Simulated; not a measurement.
# SiCl3 (built on the sites of a database entry of SnI3): phonon inputs changed, part 2 of 2

Wanted: the effect of changed and faulty phonon settings on SiCl3 (built on the sites of a database entry of SnI3).

DFT PBE, scalar-relativistic, plane waves, norm-conserving pseudopotentials.

So far, highest frequency on the path or at a solved wavevector (cm⁻¹): step 3 (the dispersion) 327.

The structure was built from a prototype and need not be the compound's stable phase.

## Step 4: Test: SCF threshold 1e-05 eV

The change under test: SCF threshold 1e-05 eV. Left out, the threshold of a response run is 1e-10 eV or tighter, since second derivatives need a tighter ground state than energies do; the typed value is looser. Against the base run the input also has a cap on SCF iterations.

input.yaml reads:

```yaml
crystal:
  lattice:
    - [4.7349396865, 0.0, 0.0]
    - [0.0, 4.7349396865, 0.0]
    - [0.0, 0.0, 4.7349396865]
  atoms:
    - { symbol: Si, position: [0.0, 0.0, 0.0] }
    - { symbol: Cl, position: [0.5, 0.0, 0.0] }
    - { symbol: Cl, position: [0.0, 0.0, 0.5] }
    - { symbol: Cl, position: [0.0, 0.5, 0.0] }
kpoints:
  mp_grid: { grid: [10, 10, 10] }
hamiltonian:
  xc: pbe
  pseudopotentials: { kind: nc }
scf:
  occupations: { method: methfessel_paxton, width: 0.2 }
  max_iter: 100
  convergence: { dr2_threshold: 1.0e-05 }
output:
  eigenvalues: true
phonons:
  method: dfpt
  qmesh: [2, 2, 2]
  temperatures: { t_max: 1000, t_step: 50 }
  qpath:
    path:
      - [[0.0, 0.0, 0.0], [0.0, 0.5, 0.0], [0.5, 0.5, 0.0], [0.0, 0.0, 0.0], [0.5, 0.5, 0.5], [0.0, 0.5, 0.0]]
      - [[0.5, 0.5, 0.5], [0.5, 0.5, 0.0]]
    npoints: 10
```

On the command line:

```console
dft run input.yaml --threads 4 --pin off --max-ram 14336MiB --backend cpu --events-out ev --progress --plain --runs-dir out
```

Numbers of over 12 decimals in the logs are rounded to 6 here.

The log of the run:

```text
Engine: dft, aarch64-unknown-linux-gnu
Pseudopotentials: kind: nc
Pseudopotential: Si, nc, valence charge 4, recommended cutoff 489.804952 eV (normal), Si.nc.paw
Pseudopotential: Cl, nc, valence charge 7, recommended cutoff 789.130201 eV (normal), Cl.nc.paw (PseudoDojo's, or run here from an input of PseudoDojo's: the run reads no file of this project's for it)
Functional definition: PBE
  parameter kappa = 0.804
  parameter beta = 0.066725
  exchange = pbe_x(kappa = kappa, mu = beta*pi^2/3)
  correlation = pbe_c(beta = beta)
Crystal: 4 atoms, lattice volume = 106.156 Å³
Basis set: ecut = 789.130201 eV, 5377 PW (Γ), exchange–correlation on 90×90×90 points (8 copies of the dense FFT grid, shifted against one another)
Bands: 17, of which v1, the nominal top of the filled ones, is band 13 counted from 1 (12 counted from 0)
Symmetry: 48 space group operations
k-points: 56 of 1000
Non-local potential: Si, projectors of the file, l = 0: 2, l = 1: 2, l = 2: 2
Non-local potential: Cl, projectors of the file, l = 0: 2, l = 1: 2, l = 2: 2
Initial density: superposition of atomic densities (chi_scale 0.1, normalization cell, long waves kept (reshape's long-wave potential 0.02 eV rms))
Initial wavefunctions: pseudopotential atomic-orbital guess
Functional: x = pbe(κ = 0.804, μ = 0.219515), c = pbe(β = 0.066725)
SCF iter   1: F=—  HF=-1456.343293 eV  |F-HF|=—  |Δ(HF+E_count)|=         —  Δρ=2.07e-2  dr2=4.44e-1  ethr=3.10e-3  ⟨swp⟩=8.9  Hψ=6651  notcnv=0
preconditioner: auto → Resta (q_TF=auto, 2.144 Å⁻¹)  ε∞=3.4  [insulator: Δε(μ)=0.179 eV  Ē_g=11.630 eV  σ=0.200 eV  W_gap=0.52  n_scr=18 (ndim 8)  ℏωp=18.0 eV  f_vac=0.143  D(μ)=0.53/eV (n_scr^D=0)  ε∞_Penn≈3.4]
SCF iter   2: F=—  HF=-1456.248477 eV  |F-HF|=—  |Δ(HF+E_count)|=   9.48e-2  S|Δr|=    0.00e0  Δρ=1.01e-2  dr2=6.69e-2  ethr=1.77e-3  ⟨swp⟩=2.8  Hψ=1855  notcnv=0
preconditioner: auto → none  [metal: Δε(μ)=0.064 eV  Ē_g=11.456 eV  σ=0.200 eV  W_gap=0.27  n_scr=18 (ndim 8)  ℏωp=18.0 eV  f_vac=0.152  D(μ)=0.55/eV (n_scr^D=0)]
SCF iter   3: F=—  HF=-1456.247313 eV  |F-HF|=—  |Δ(HF+E_count)|=   1.16e-3  S|Δr|=    0.00e0  Δρ=2.00e-3  dr2=3.42e-3  ethr=2.67e-4  ⟨swp⟩=2.5  Hψ=1586  notcnv=0
SCF iter   4: F=—  HF=-1456.247718 eV  |F-HF|=—  |Δ(HF+E_count)|=   4.05e-4  S|Δr|=    0.00e0  Δρ=2.54e-4  dr2=4.06e-5  ethr=1.37e-5  ⟨swp⟩=2.1  Hψ=1548  notcnv=0  defer=7
SCF iter   5: F=-1456.247771 eV  HF=-1456.247770 eV  |F-HF|=1.27e-6  |Δ(HF+E_count)|=   5.13e-5  S|Δr|=    0.00e0  Δρ=6.84e-5  dr2=2.60e-6  ethr=4.00e-8  ⟨swp⟩=19.7  Hψ=11868  notcnv=0
SCF 1 converged in 5 iterations: F = -1456.247771 eV  dr2 = 2.60e-6
  Residual-converged pass: ⟨swp⟩=1.1  Hψ=1184  notcnv=0  max |occ|·‖R‖ = 7.1e-9 eV (tolerance 1.0e-8 eV)  dr2=2.60e-6  max |Δocc| = 1.3e-13
phonons: the bands overlap, so this run is a metal and interpolates without the dipole-dipole term. If the crystal is really an insulator or semiconductor, its LO-TO splitting is missing
NSCF: frozen V_eff on 56 k-points
WARN: eigensolver did not converge in 4 slots of this pass, the one above among them; of largest residual over every band (k=25): 1 band(s) unlocked (lowest unlocked band 16, counted from 0; max residual 5.42e-2 eV among the unlocked bands, 5.42e-2 eV over every band); of lowest unlocked band (k=5): band 16
NSCF: frozen V_eff on 216 k-points
DFPT response loops at q = (0, 0, 0) (fractional): preconditioner auto → none (partly filled bands, converged f_vac=0.166); β = 0.50; Broyden in place of MSR1
NSCF: frozen V_eff on 432 k-points
DFPT response loops at q = (0, 0, -0.5) (fractional): mixed as the last ones told, above
NSCF: frozen V_eff on 432 k-points
DFPT response loops at q = (0, -0.5, -0.5) (fractional): mixed as the last ones told, above
NSCF: frozen V_eff on 432 k-points
DFPT response loops at q = (-0.5, -0.5, -0.5) (fractional): mixed as the last ones told, above
```

Wall time 6.2 min (4 threads of Arm Neoverse V1, shared host); peak memory 2.3 GiB.

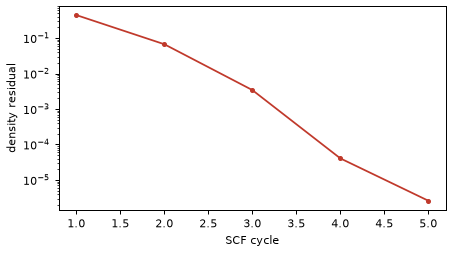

Residual by cycle in this run.

The run was cut off at its time limit.

After 5 cycles the residual stands at 2.6e-6.

The program's message: “Warning: RAYON_NUM_THREADS=4 ignored (”

The fault put into the input: an SCF threshold too loose for phonons.

## Step 5: Test: response accuracy low

The change under test: response accuracy low. The key sets when the response loops end.

input.yaml: that of step 4 with these lines changed.

```diff
@@ -17,4 +17,2 @@
   occupations: { method: methfessel_paxton, width: 0.2 }
-  max_iter: 100
-  convergence: { dr2_threshold: 1.0e-05 }
 output:
@@ -30 +28,2 @@
     npoints: 10
+  response_accuracy: low
```

The log of the run:

```text
Engine: dft, aarch64-unknown-linux-gnu
Pseudopotentials: kind: nc
Pseudopotential: Si, nc, valence charge 4, recommended cutoff 489.804952 eV (normal), Si.nc.paw
Pseudopotential: Cl, nc, valence charge 7, recommended cutoff 789.130201 eV (normal), Cl.nc.paw (PseudoDojo's, or run here from an input of PseudoDojo's: the run reads no file of this project's for it)
Functional definition: PBE
  parameter kappa = 0.804
  parameter beta = 0.066725
  exchange = pbe_x(kappa = kappa, mu = beta*pi^2/3)
  correlation = pbe_c(beta = beta)
Crystal: 4 atoms, lattice volume = 106.156 Å³
Basis set: ecut = 789.130201 eV, 5377 PW (Γ), exchange–correlation on 90×90×90 points (8 copies of the dense FFT grid, shifted against one another)
Bands: 17, of which v1, the nominal top of the filled ones, is band 13 counted from 1 (12 counted from 0)
Symmetry: 48 space group operations
k-points: 56 of 1000
Non-local potential: Si, projectors of the file, l = 0: 2, l = 1: 2, l = 2: 2
Non-local potential: Cl, projectors of the file, l = 0: 2, l = 1: 2, l = 2: 2
Initial density: superposition of atomic densities (chi_scale 0.1, normalization cell, long waves kept (reshape's long-wave potential 0.02 eV rms))
Initial wavefunctions: pseudopotential atomic-orbital guess
Functional: x = pbe(κ = 0.804, μ = 0.219515), c = pbe(β = 0.066725)
SCF iter   1: F=—  HF=-1456.343293 eV  |F-HF|=—  |Δ(HF+E_count)|=         —  Δρ=2.07e-2  dr2=4.44e-1  ethr=3.10e-3  ⟨swp⟩=8.9  Hψ=6651  notcnv=0
preconditioner: auto → Resta (q_TF=auto, 2.144 Å⁻¹)  ε∞=3.4  [insulator: Δε(μ)=0.179 eV  Ē_g=11.630 eV  σ=0.200 eV  W_gap=0.52  n_scr=18 (ndim 8)  ℏωp=18.0 eV  f_vac=0.143  D(μ)=0.53/eV (n_scr^D=0)  ε∞_Penn≈3.4]
SCF iter   2: F=—  HF=-1456.248477 eV  |F-HF|=—  |Δ(HF+E_count)|=   9.48e-2  S|Δr|=    0.00e0  Δρ=1.01e-2  dr2=6.69e-2  ethr=1.77e-3  ⟨swp⟩=2.8  Hψ=1855  notcnv=0
preconditioner: auto → none  [metal: Δε(μ)=0.064 eV  Ē_g=11.456 eV  σ=0.200 eV  W_gap=0.27  n_scr=18 (ndim 8)  ℏωp=18.0 eV  f_vac=0.152  D(μ)=0.55/eV (n_scr^D=0)]
SCF iter   3: F=—  HF=-1456.247313 eV  |F-HF|=—  |Δ(HF+E_count)|=   1.16e-3  S|Δr|=    0.00e0  Δρ=2.00e-3  dr2=3.42e-3  ethr=2.67e-4  ⟨swp⟩=2.5  Hψ=1586  notcnv=0
SCF iter   4: F=—  HF=-1456.247741 eV  |F-HF|=—  |Δ(HF+E_count)|=   4.27e-4  S|Δr|=    0.00e0  Δρ=2.54e-4  dr2=4.06e-5  ethr=1.37e-5  ⟨swp⟩=2.1  Hψ=1541  notcnv=0
SCF iter   5: F=—  HF=-1456.247792 eV  |F-HF|=—  |Δ(HF+E_count)|=   5.14e-5  S|Δr|=    0.00e0  Δρ=6.77e-5  dr2=2.50e-6  ethr=1.62e-7  ⟨swp⟩=2.4  Hψ=1642  notcnv=0
SCF iter   6: F=—  HF=-1456.247772 eV  |F-HF|=—  |Δ(HF+E_count)|=   2.05e-5  S|Δr|=    0.00e0  Δρ=3.06e-6  dr2=7.80e-9  ethr=9.99e-9  ⟨swp⟩=2.2  Hψ=1529  notcnv=0  defer=10
SCF iter   7: F=—  HF=-1456.247772 eV  |F-HF|=—  |Δ(HF+E_count)|=   7.40e-9  S|Δr|=    0.00e0  Δρ=8.32e-7  dr2=7.69e-10  ethr=3.12e-11  ⟨swp⟩=2.6  Hψ=1692  notcnv=0  defer=11
SCF iter   8: F=—  HF=-1456.247772 eV  |F-HF|=—  |Δ(HF+E_count)|=  7.28e-11  S|Δr|=    0.00e0  Δρ=8.68e-8  dr2=1.14e-11  ethr=3.08e-12  ⟨swp⟩=2.4  Hψ=1640  notcnv=0  defer=11
SCF iter   9: F=-1456.247772 eV  HF=-1456.247772 eV  |F-HF|=2.27e-13  |Δ(HF+E_count)|=  4.55e-13  S|Δr|=    0.00e0  Δρ=1.73e-8  dr2=4.22e-13  ethr=1.00e-12  ⟨swp⟩=10.4  Hψ=6122  notcnv=0
SCF 1 converged in 9 iterations: F = -1456.247772 eV  dr2 = 4.22e-13
phonons: the bands overlap, so this run is a metal and interpolates without the dipole-dipole term. If the crystal is really an insulator or semiconductor, its LO-TO splitting is missing
NSCF: frozen V_eff on 56 k-points
WARN: eigensolver did not converge in 4 slots of this pass, the one above among them; of largest residual over every band (k=25): 1 band(s) unlocked (lowest unlocked band 16, counted from 0; max residual 5.93e-2 eV among the unlocked bands, 5.93e-2 eV over every band); of lowest unlocked band (k=5): band 16
NSCF: frozen V_eff on 216 k-points
DFPT response loops at q = (0, 0, 0) (fractional): preconditioner auto → none (partly filled bands, converged f_vac=0.166); β = 0.50; Broyden in place of MSR1
NSCF: frozen V_eff on 432 k-points
DFPT response loops at q = (0, 0, -0.5) (fractional): mixed as the last ones told, above
NSCF: frozen V_eff on 432 k-points
DFPT response loops at q = (0, -0.5, -0.5) (fractional): mixed as the last ones told, above
```

The job ended after 2.5 min (4 threads; peak memory 2.2 GiB).

The run was cut off at the time limit after its SCF cycle had converged; no result of it is taken.

The program's message: “Warning: RAYON_NUM_THREADS=4 ignored (”

## Step 6: Results

```json
{"highest optical mode at the zone centre (no LO-TO term), base": "188 cm⁻¹", "lowest optical zone-centre mode, base": "-258 cm⁻¹"}
```

With SCF threshold 1e-05 eV the run was stopped at its time limit after 374 s, which says nothing on the setting. With response accuracy low the run was stopped at its time limit after 149 s, which says nothing on the setting. The base run itself has imaginary modes: it ran to its end, but the structure is not a minimum. With no gap, or one that is small against the smearing, the frequencies hang on the k mesh and the smearing, most of all near Kohn anomalies. The phonon runs are without spin polarisation, although the cell has an odd electron count. A phonon run warned that its eigensolver left some bands unconverged in a pass. The starting cell was built on a prototype and not taken from a measurement, so the phase need not exist. These are harmonic frequencies at zero temperature: anharmonic shifts, linewidths and thermal expansion are left out.

[Logs are printed without paths, hosts, clocks, repeated set-up lines and the standing remarks that a program may print on its own settings, such as how far it seeks lower states.]

[Hosts, paths, dates, database ids (printed as entryN), source tags and the programs' standing remarks are cut or masked in the printed files.]
